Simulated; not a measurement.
## Run report: F, single-point calculation

- system: F (2 atoms in the cell)
- method: DFT, PBE, all-electron PAW with datasets made for the crystal, scalar-relativistic

It belongs to a series of runs on one base structure; here: equal xy, yz and zx shear strains of -4 %, crystal datasets.

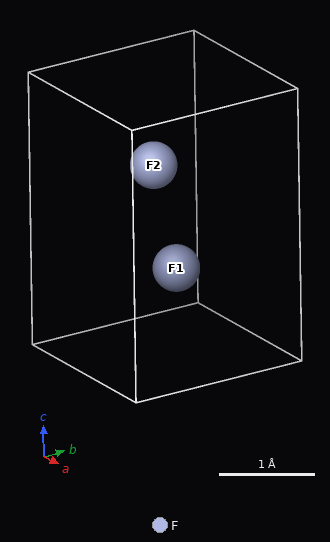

Figure 1. The structure as given in the input (ball-and-stick view of the cell of the calculation, seen slightly off an axis; atoms are numbered from 1 in the order of the input). An atom can appear more than once, as a periodic image.

## Input
```yaml
crystal:
  lattice:
    - [2.9035854601, -0.0580717092, -0.0580717092]
    - [-1.5020843055, 2.5436146251, -0.0212557208]
    - [-0.0584106551, -0.0584106551, 2.9205327538]
  atoms:
    - { symbol: F, position: [0.3333333333, 0.6666666667, 0.25] }
    - { symbol: F, position: [0.6666666667, 0.3333333333, 0.75] }
kpoints:
  mp_grid: { grid: [19, 19, 10] }
scf:
  occupations: { method: fermi_dirac, width: 0.08 }
hamiltonian:
  xc: pbe
  pseudopotentials: { kind: all_electron, datasets: crystal }
output:
  forces: true
  stress: true
  eigenvalues: true
  efg: { contact_densities: true }
```

Run on 1 thread of Arm Neoverse V1, 24 GiB of memory available, shared host.

Launch command:
```bash
dft run input.yaml --threads 1 --pin off --max-ram 2048MiB --backend cpu --events-out ev --progress --plain --runs-dir out
```

## What the program printed
```
hamiltonian.pseudopotentials.datasets: crystal makes datasets for this crystal and solves the spheres of its atoms anew in each pass: cutoff 340.0 eV, the density's 1360.0 eV; recipe 1cb0c02d02c5.33, for an error of 0.50 meV an atom under PBE, 1.0 meV for the cell; an energy difference from a run of another recipe may be off by several times the error for the cell, under r2SCAN by more, where some 0.1 meV an atom stays at smaller errors; F in spheres of 1.069 Å, 7 of its electrons in bands
Engine: dft, aarch64-unknown-linux-gnu
Pseudopotentials: kind: all_electron
Pseudopotential: F, paw, valence charge 7, recommended cutoff 340 eV (normal), crystal/all_electron/pbe/scalar/gaussian/F, Koelling and Harmon's equation, gaussian nucleus
Functional definition: PBE
  parameter kappa = 0.804
  parameter beta = 0.06672455060314922
  exchange = pbe_x(kappa = kappa, mu = beta*pi^2/3)
  correlation = pbe_c(beta = beta)
Error: memory limit exceeded: the `scf loop` phase needs 2.04 GiB against the run's memory maximum of 2.00 GiB; largest carriers: site augmentations 1.37 GiB, unmodelled-tail allowance 0.28 GiB, ion tables 0.24 GiB, wavefunctions 0.09 GiB, plane-wave basis 0.04 GiB; this run sums exchange and correlation above basis.xc_grid: 1 (its plan line states the level, which a resume's fixed deck keeps): xc box scratch, where this phase holds it, is freed by typing basis.xc_grid: 1 where that is served, the dense box, on which forces and the stress change with where the atoms sit on the grid; above 1 it holds sets of fields, each of the dense FFT grid's size, one where xc_sum_sets_ram_shed is told, and more where that grid is small for the threads, which a lower --threads can ease, or where more sets divide its points along the first axis more evenly among the threads; basis.xc_grid: 2 can take less where it holds more than four sets; beside a kernel that the sum folds it holds no such fields, which stand under nonlocal-correlation fold; on files that bring a core charge a lower level frees more under converged xc re-evaluation or converged xc re-evaluation excess, where this phase holds it, and far more under ion tables or, behind the SCF, source scf tables, which hold that charge on the exchange–correlation grid, the cube of the level in points for each point of the dense grid (where the key is left out runs that use forces, runs that use the stress, dielectric runs by a finite field, finite-displacement phonons, runs of phonons.displacement_patterns under a GGA or a meta-GGA, phonons by method: dfpt, dielectric runs by the response, runs on support functions, runs on PAW files under a meta-GGA or a hybrid on one, runs at kind: all_electron or under a hybrid on a GGA, runs under a text's formulas of a gradient, and runs on PAW files that evaluate rPW86 or Becke's exchange or LYP's correlation can take a finer level, which can go by the root key accuracy; a number is taken as typed; a frozen pass over a finer state takes that state's level too); a lower level also moves a phonon response's frequencies, a U that a linear-response series measures and a field's Born charges, by the response (dielectric, § Limitations, in the input reference) or by a finite field; with basis.ecutrho_ratio left out a phonons.method: dfpt run under a GGA can take a denser grid at level 1, and more memory; under checkpoint.post_process_only, output.atomic_orbital_hamiltonian's pass stands at its saved state's level: that level is lowered only in the run that saves the state, and a lower --threads takes less chiefly on a dense grid that is small for the threads; wavefunction blocks cannot be spilled: a run that solves its atoms' spheres anew in each pass reads every wavefunction block at once
with nothing else changed it takes a maximum of at least 2.04 GiB, with nothing to spare, and 2.25 GiB leaves up to a tenth: --max-ram 2.25GiB where that set the maximum, else more of the term that did, and with no share typed, where 2.25 GiB is over 0.88 of the host's memory or its container's limit, a share of 0.88 or more that holds the maximum too (--max-ram-frac F), where one does; The budget is ten elevenths of this run's memory maximum, which was set by `override`, `--max-ram`. Only more of that lifts it, as far as the next of its terms, where there is one: `probe`, the memory found free on the host or within its container's limit (plus what this process already holds); `hard-limit-fraction`, `--max-ram-frac`'s share of the host's memory or its container's limit, at most the whole. Or run on fewer --threads (every phase holds memory for each worker), or reduce the deck (k-points, bands, cutoff, basis.xc_grid; a resume cannot: its deck is fixed); --dry-run prints the memory plan (there is none under scf.eigensolver.kind: dense, nor of a phonons: deck that is refused for the q-mesh of its integrals; under relax.cell it leaves out what runs after the relaxation; the manual's page Python interface lists what else it leaves out, under The engine at run.memory_plan())
```

## Outcome

```csv
quantity,value
outcome,refused by the program
space group (tolerance 0.01 Å),P-1 (2)
```

## Diagnosis

The program refused the input: “memory limit exceeded: the `scf loop` phase needs 2.04 GiB against the run's memory maximum of 2.00 GiB; largest carriers: site augmentations 1.37 GiB, unmodelled-tail allowance 0.28 GiB, ion tables 0.24 GiB, wavefunctions 0.09 GiB, plane-wave basis 0.04 GiB …”

Time and hardware: the run behind this (2 atoms in its input) lasted 0.58 s of wall time on one thread of Arm Neoverse V1. The machine was shared with other jobs. The program was a development build.
